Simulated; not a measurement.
## Two runs on ZnSb2C

System: ZnSb2C (P3m1, 4 atoms in the cell).
Method of the first run: independent-particle optics of PBE bands, plane waves, PAW, no spin polarisation.

The structure was built on a prototype by a generator; it need not be a known phase. The geometry comes from this level: r2SCAN. Text and figures count atoms from 1; the logs count them from 0 in places.

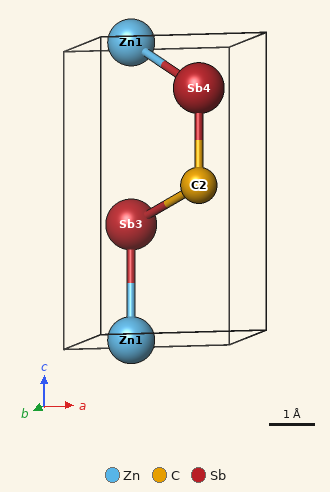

The structure as given in the input (ball-and-stick view of the cell of the calculation, seen at an oblique angle; atoms are numbered from 1 in the order of the input). An atom can appear more than once, as a periodic image.

Input, the first run:
```yaml
crystal:
  lattice:
    - [3.8930571182, 0.0, 0.0]
    - [-1.9465285591, 3.3714863627, 0.0]
    - [0.0, 0.0, 6.6959903032]
  atoms:
    - { symbol: Zn, position: [0.3333333333, 0.6666666667, 0.0095565453] }
    - { symbol: C, position: [0.6666666667, 0.3333333333, 0.5078208581] }
    - { symbol: Sb, position: [0.3333333333, 0.6666666667, 0.39816063] }
    - { symbol: Sb, position: [0.6666666667, 0.3333333333, 0.8344619667] }
kpoints:
  mp_grid: { grid: [6, 6, 4] }
hamiltonian:
  xc: pbe
scf:
  occupations: { method: fermi_dirac, width: 0.02 }
output:
  optics:
    e_range: [0, 12]
    de: 0.05
    sigma: 0.1
    bands: { spectra_wanted_up_to: 12 }
```

Launched with:
```bash
dft run input.yaml --threads 4 --pin off --max-ram 3686MiB --backend cpu --events-out ev --progress --plain --runs-dir out
```

Hardware: 4 threads of Intel Xeon (Sapphire Rapids), 16 GiB of memory available, shared host.

Output, shortened to warnings, some set-up lines, iterations and results (the first run):
```
Basis set: ecut = 420 eV, 1727 PW (Γ)
Symmetry: 6 space group operations
k-points: 24 of 144 (time reversal used)
Initial density: superposition of atomic densities (neutral atoms: chi_scale 0, normalization atom), corrected by the library's trained network
[...]
SCF iter   1: F=—  HF=-16535.700822 eV  |F-HF|=—  |Δ(HF+E_count)|=         —  Δρ=3.80e-3  dr2=2.90e-2  ethr=1.77e-3  ⟨swp⟩=6.7  Hψ=3211  notcnv=0
SCF iter   2: F=—  HF=-16535.697765 eV  |F-HF|=—  |Δ(HF+E_count)|=   3.06e-3  Δρ=2.62e-3  dr2=8.21e-3  ethr=6.31e-5  ⟨swp⟩=3.0  Hψ=1467  notcnv=0  defer=17
SCF iter   3: F=—  HF=-16535.696335 eV  |F-HF|=—  |Δ(HF+E_count)|=   1.43e-3  Δρ=1.90e-3  dr2=3.63e-3  ethr=1.78e-5  ⟨swp⟩=2.8  Hψ=1295  notcnv=0  defer=17
SCF iter   4: F=—  HF=-16535.695654 eV  |F-HF|=—  |Δ(HF+E_count)|=   6.81e-4  Δρ=8.94e-4  dr2=1.20e-3  ethr=7.89e-6  ⟨swp⟩=2.0  Hψ=1017  notcnv=0  defer=17
SCF iter   5: F=—  HF=-16535.695404 eV  |F-HF|=—  |Δ(HF+E_count)|=   2.50e-4  Δρ=3.12e-4  dr2=1.44e-4  ethr=2.60e-6  ⟨swp⟩=2.0  Hψ=905  notcnv=0  defer=17
[... 5 lines ...]
SCF iter  11: F=—  HF=-16535.695381 eV  |F-HF|=—  |Δ(HF+E_count)|=   1.13e-9  Δρ=4.48e-7  dr2=2.04e-10  ethr=1.24e-11  ⟨swp⟩=2.0  Hψ=1120  notcnv=0  defer=17
SCF iter  12: F=—  HF=-16535.695381 eV  |F-HF|=—  |Δ(HF+E_count)|=  1.09e-11  Δρ=2.07e-7  dr2=3.46e-11  ethr=1.00e-12  ⟨swp⟩=2.1  Hψ=1091  notcnv=0  defer=17
SCF iter  13: F=—  HF=-16535.695381 eV  |F-HF|=—  |Δ(HF+E_count)|=  1.82e-11  Δρ=1.02e-7  dr2=1.03e-11  ethr=1.00e-12  ⟨swp⟩=6.4  Hψ=1946  notcnv=0
SCF iter  14: F=-16535.695381 eV  HF=-16535.695381 eV  |F-HF|=0.00e0  |Δ(HF+E_count)|=    0.00e0  Δρ=7.31e-8  dr2=4.32e-12  ethr=1.00e-12  ⟨swp⟩=3.0  Hψ=1429  notcnv=0
SCF 1 converged in 14 iterations: F = -16535.695381 eV  dr2 = 4.32e-12
NSCF: frozen V_eff on 24 k-points
Optics k sum: 0 of 24 k-points
Optics k sum: 2 of 24 k-points
Optics k sum: 3 of 24 k-points
Optics k sum: 4 of 24 k-points
Optics k sum: 5 of 24 k-points
Optics k sum: 6 of 24 k-points
Optics k sum: 8 of 24 k-points
Optics k sum: 9 of 24 k-points
Optics k sum: 10 of 24 k-points
Optics k sum: 11 of 24 k-points
Optics k sum: 12 of 24 k-points
Optics k sum: 14 of 24 k-points
Optics k sum: 15 of 24 k-points
Optics k sum: 16 of 24 k-points
Optics k sum: 17 of 24 k-points
Optics k sum: 18 of 24 k-points
Optics k sum: 20 of 24 k-points
Optics k sum: 21 of 24 k-points
Optics k sum: 22 of 24 k-points
Optics k sum: 23 of 24 k-points
Optics k sum: 24 of 24 k-points
Optics k sum: 0 of 24 k-points
Optics k sum: 2 of 24 k-points
Optics k sum: 3 of 24 k-points
Optics k sum: 4 of 24 k-points
Optics k sum: 5 of 24 k-points
Optics k sum: 6 of 24 k-points
Optics k sum: 8 of 24 k-points
Optics k sum: 9 of 24 k-points
Optics k sum: 10 of 24 k-points
Optics k sum: 11 of 24 k-points
Optics k sum: 12 of 24 k-points
Optics k sum: 14 of 24 k-points
Optics k sum: 15 of 24 k-points
Optics k sum: 16 of 24 k-points
Optics k sum: 17 of 24 k-points
Optics k sum: 18 of 24 k-points
Optics k sum: 20 of 24 k-points
Optics k sum: 21 of 24 k-points
Optics k sum: 22 of 24 k-points
Optics k sum: 23 of 24 k-points
Optics k sum: 24 of 24 k-points
Optics k sum: 0 of 24 k-points
Optics k sum: 2 of 24 k-points
Optics k sum: 3 of 24 k-points
Optics k sum: 4 of 24 k-points
Optics k sum: 5 of 24 k-points
Optics k sum: 6 of 24 k-points
Optics k sum: 8 of 24 k-points
Optics k sum: 9 of 24 k-points
Optics k sum: 10 of 24 k-points
Optics k sum: 11 of 24 k-points
Optics k sum: 12 of 24 k-points
Optics k sum: 14 of 24 k-points
Optics k sum: 15 of 24 k-points
Optics k sum: 16 of 24 k-points
Optics k sum: 17 of 24 k-points
Optics k sum: 18 of 24 k-points
Optics k sum: 20 of 24 k-points
Optics k sum: 21 of 24 k-points
Optics k sum: 22 of 24 k-points
Optics k sum: 23 of 24 k-points
Optics k sum: 24 of 24 k-points
Optics k sum: 0 of 24 k-points
Optics k sum: 2 of 24 k-points
Optics k sum: 3 of 24 k-points
Optics k sum: 4 of 24 k-points
Optics k sum: 5 of 24 k-points
Optics k sum: 6 of 24 k-points
Optics k sum: 8 of 24 k-points
Optics k sum: 9 of 24 k-points
Optics k sum: 10 of 24 k-points
Optics k sum: 11 of 24 k-points
Optics k sum: 12 of 24 k-points
Optics k sum: 14 of 24 k-points
Optics k sum: 15 of 24 k-points
Optics k sum: 16 of 24 k-points
Optics k sum: 17 of 24 k-points
Optics k sum: 18 of 24 k-points
Optics k sum: 20 of 24 k-points
Optics k sum: 21 of 24 k-points
Optics k sum: 22 of 24 k-points
Optics k sum: 23 of 24 k-points
Optics k sum: 24 of 24 k-points
Optics k sum: 0 of 24 k-points
Optics k sum: 2 of 24 k-points
Optics k sum: 3 of 24 k-points
[...]
```

The second run used a changed input.

The two runs side by side:

```csv
quantity,the first run,the second run
outcome,converged,converged
free energy per atom (eV),−4133.9238,−4143.0957
"energy per atom, smearing taken to zero (eV)",−4133.9232,−4143.0950
gap on the mesh (eV),0.00,0.00
SCF iterations,14,15
irreducible k-points,24,24
plane waves at Γ,1727,2251
wall time (shared host),2.5 min,3.3 min
```

What was changed in the input?

The change (lines with − go, lines with + come):
```diff
-  xc: pbe
+  xc: r2scan
```

The total energies belong to different methods, so their difference says nothing on which is more stable or more accurate. The functional changes from PBE to r2SCAN. The SCF takes 15 iterations against 14. The default cutoff goes from 420 to 500 eV with the change. The plane waves at Γ go from 1727 to 2251.

Output, shortened to warnings, some set-up lines, iterations and results (the second run):
```
Basis set: ecut = 500 eV, 2251 PW (Γ), exchange–correlation on 120×120×200 points (64 copies of the dense FFT grid, shifted against one another)
Symmetry: 6 space group operations
k-points: 24 of 144 (time reversal used)
Initial density: superposition of atomic densities (neutral atoms: chi_scale 0, normalization atom), corrected by the library's trained network
[...]
SCF iter   1: F=—  HF=-16572.387320 eV  |F-HF|=—  |Δ(HF+E_count)|=         —  Δρ=1.21e-2  dr2=1.72e-1  dr2_τ=2.56e-2  ethr=1.77e-3  ⟨swp⟩=6.8  Hψ=3246  notcnv=0
SCF iter   2: F=—  HF=-16572.446866 eV  |F-HF|=—  |Δ(HF+E_count)|=   5.95e-2  Δρ=1.50e-2  dr2=2.44e-1  dr2_τ=4.14e-3  ethr=3.74e-4  ⟨swp⟩=3.0  Hψ=1318  notcnv=0  defer=17
SCF iter   3: F=—  HF=-16572.385946 eV  |F-HF|=—  |Δ(HF+E_count)|=   6.09e-2  Δρ=3.12e-3  dr2=1.13e-2  dr2_τ=5.55e-5  ethr=3.74e-4  ⟨swp⟩=2.1  Hψ=1218  notcnv=0  defer=17
SCF iter   4: F=—  HF=-16572.382907 eV  |F-HF|=—  |Δ(HF+E_count)|=   3.04e-3  Δρ=8.59e-4  dr2=1.09e-3  dr2_τ=2.00e-5  ethr=2.45e-5  ⟨swp⟩=2.3  Hψ=1048  notcnv=0  defer=17
SCF iter   5: F=—  HF=-16572.382818 eV  |F-HF|=—  |Δ(HF+E_count)|=   8.83e-5  Δρ=3.04e-4  dr2=1.58e-4  dr2_τ=2.28e-6  ethr=2.38e-6  ⟨swp⟩=2.7  Hψ=1129  notcnv=0  defer=17
[... 6 lines ...]
SCF iter  12: F=—  HF=-16572.382802 eV  |F-HF|=—  |Δ(HF+E_count)|=  3.71e-10  Δρ=7.57e-7  dr2=6.98e-10  dr2_τ=7.93e-12  ethr=1.13e-11  ⟨swp⟩=2.0  Hψ=1124  notcnv=0  defer=17
SCF iter  13: F=—  HF=-16572.382802 eV  |F-HF|=—  |Δ(HF+E_count)|=  8.73e-11  Δρ=3.15e-7  dr2=1.42e-10  dr2_τ=1.74e-12  ethr=1.52e-12  ⟨swp⟩=2.0  Hψ=1126  notcnv=0  defer=17
SCF iter  14: F=—  HF=-16572.382802 eV  |F-HF|=—  |Δ(HF+E_count)|=  1.09e-11  Δρ=8.70e-8  dr2=1.51e-11  dr2_τ=3.12e-13  ethr=1.00e-12  ⟨swp⟩=1.5  Hψ=771  notcnv=0  defer=17
SCF iter  15: F=-16572.382802 eV  HF=-16572.382802 eV  |F-HF|=3.64e-12  |Δ(HF+E_count)|=  7.28e-12  Δρ=2.69e-8  dr2=6.91e-13  dr2_τ=3.43e-14  ethr=1.00e-12  ⟨swp⟩=6.7  …
SCF 1 converged in 15 iterations: F = -16572.382802 eV  dr2 = 6.91e-13
NSCF: frozen V_eff on 24 k-points
Optics k sum: 0 of 24 k-points
Optics k sum: 2 of 24 k-points
Optics k sum: 3 of 24 k-points
Optics k sum: 4 of 24 k-points
Optics k sum: 5 of 24 k-points
Optics k sum: 6 of 24 k-points
Optics k sum: 8 of 24 k-points
Optics k sum: 9 of 24 k-points
Optics k sum: 10 of 24 k-points
Optics k sum: 11 of 24 k-points
Optics k sum: 12 of 24 k-points
Optics k sum: 14 of 24 k-points
Optics k sum: 15 of 24 k-points
Optics k sum: 16 of 24 k-points
Optics k sum: 17 of 24 k-points
Optics k sum: 18 of 24 k-points
Optics k sum: 20 of 24 k-points
Optics k sum: 21 of 24 k-points
Optics k sum: 22 of 24 k-points
Optics k sum: 23 of 24 k-points
Optics k sum: 24 of 24 k-points
Optics k sum: 0 of 24 k-points
Optics k sum: 2 of 24 k-points
Optics k sum: 3 of 24 k-points
Optics k sum: 4 of 24 k-points
Optics k sum: 5 of 24 k-points
Optics k sum: 6 of 24 k-points
Optics k sum: 8 of 24 k-points
Optics k sum: 9 of 24 k-points
Optics k sum: 10 of 24 k-points
Optics k sum: 11 of 24 k-points
Optics k sum: 12 of 24 k-points
Optics k sum: 14 of 24 k-points
Optics k sum: 15 of 24 k-points
Optics k sum: 16 of 24 k-points
Optics k sum: 17 of 24 k-points
Optics k sum: 18 of 24 k-points
Optics k sum: 20 of 24 k-points
Optics k sum: 21 of 24 k-points
Optics k sum: 22 of 24 k-points
Optics k sum: 23 of 24 k-points
Optics k sum: 24 of 24 k-points
Optics k sum: 0 of 24 k-points
Optics k sum: 2 of 24 k-points
Optics k sum: 3 of 24 k-points
Optics k sum: 4 of 24 k-points
Optics k sum: 5 of 24 k-points
Optics k sum: 6 of 24 k-points
Optics k sum: 8 of 24 k-points
Optics k sum: 9 of 24 k-points
Optics k sum: 10 of 24 k-points
Optics k sum: 11 of 24 k-points
Optics k sum: 12 of 24 k-points
Optics k sum: 14 of 24 k-points
Optics k sum: 15 of 24 k-points
Optics k sum: 16 of 24 k-points
Optics k sum: 17 of 24 k-points
Optics k sum: 18 of 24 k-points
Optics k sum: 20 of 24 k-points
Optics k sum: 21 of 24 k-points
Optics k sum: 22 of 24 k-points
Optics k sum: 23 of 24 k-points
Optics k sum: 24 of 24 k-points
Optics k sum: 0 of 24 k-points
Optics k sum: 2 of 24 k-points
Optics k sum: 3 of 24 k-points
Optics k sum: 4 of 24 k-points
Optics k sum: 5 of 24 k-points
Optics k sum: 6 of 24 k-points
Optics k sum: 8 of 24 k-points
Optics k sum: 9 of 24 k-points
Optics k sum: 10 of 24 k-points
Optics k sum: 11 of 24 k-points
Optics k sum: 12 of 24 k-points
Optics k sum: 14 of 24 k-points
Optics k sum: 15 of 24 k-points
Optics k sum: 16 of 24 k-points
Optics k sum: 17 of 24 k-points
Optics k sum: 18 of 24 k-points
Optics k sum: 20 of 24 k-points
Optics k sum: 21 of 24 k-points
Optics k sum: 22 of 24 k-points
Optics k sum: 23 of 24 k-points
Optics k sum: 24 of 24 k-points
Optics k sum: 0 of 24 k-points
Optics k sum: 2 of 24 k-points
Optics k sum: 3 of 24 k-points
[...]
```

For both runs: Warnings: the optical spectrum is taken on partly filled bands.
